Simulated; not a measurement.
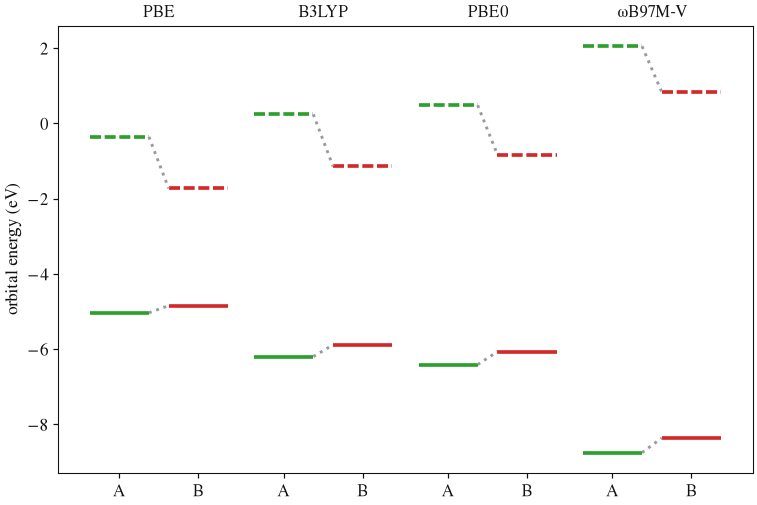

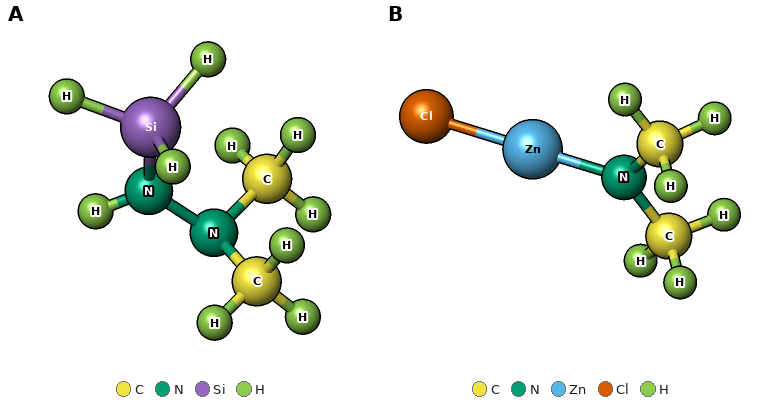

One change: A, C₂H₁₀N₂Si (SMILES CN(C)N[SiH3]), becomes B, C₂H₆ClNZn (SMILES C[N](C)[Zn][Cl]). SiNH₄ (bound through N) on N is replaced by ZnCl (bound through Zn). HOMO (solid) and LUMO (dashed) computed in def2-TZVPP at PBE0-D4/def2-TZVP geometries, both minima by their frequencies, gas phase. Empty levels above zero depend strongly on the basis.

**What does the change do to HOMO and LUMO?**

PBE: the HOMO rises by 0.19 eV, the LUMO falls by 1.37 eV, and the separation goes from 4.68 to 3.12 eV. B3LYP: the HOMO rises by 0.31 eV, the LUMO falls by 1.38 eV, and the separation goes from 6.44 to 4.74 eV. PBE0: the HOMO rises by 0.34 eV, the LUMO falls by 1.31 eV, and the separation goes from 6.89 to 5.24 eV. ωB97M-V: the HOMO rises by 0.39 eV, the LUMO falls by 1.22 eV, and the separation goes from 10.80 to 9.19 eV.

**Do the functionals agree on the effect?**

They agree on the direction for both levels; the HOMO shift lies between 0.19 and 0.39 eV and the LUMO shift between −1.38 and −1.22 eV, while the separations themselves differ by up to 6.1 eV between functionals.

Known limits of this run: one conformer of each flexible molecule.
